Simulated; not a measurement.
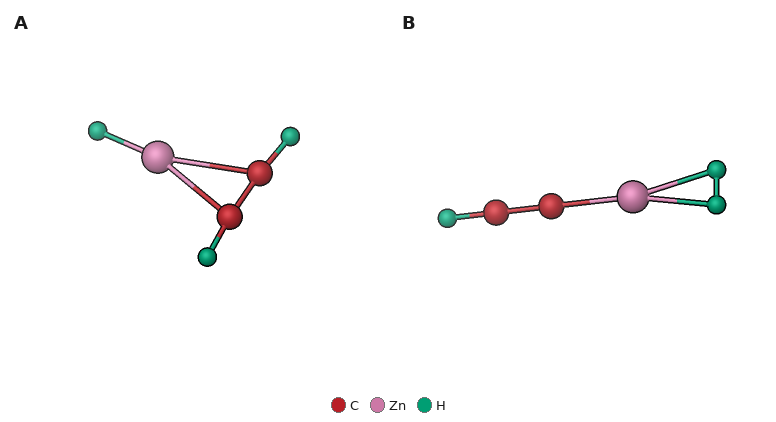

2 stationary structures of one formula. State: charge +1, singlet. Geometries: PBE-D4/def2-SVP. Electronic energies: PBE-D4/def2-SVP, without zero-point energy. No frequency run is at hand to confirm each as a minimum.

### Which is lowest in energy, and by how much?

A is lowest (C2v); B lies 115.2 kJ/mol above it.

Of two timed runs behind this (inputs of 6 atoms), the shorter took 6.5 s of wall time and the longer 14 s, on 2 threads of Arm Neoverse V2. The hosts were shared, and the program was a development build.
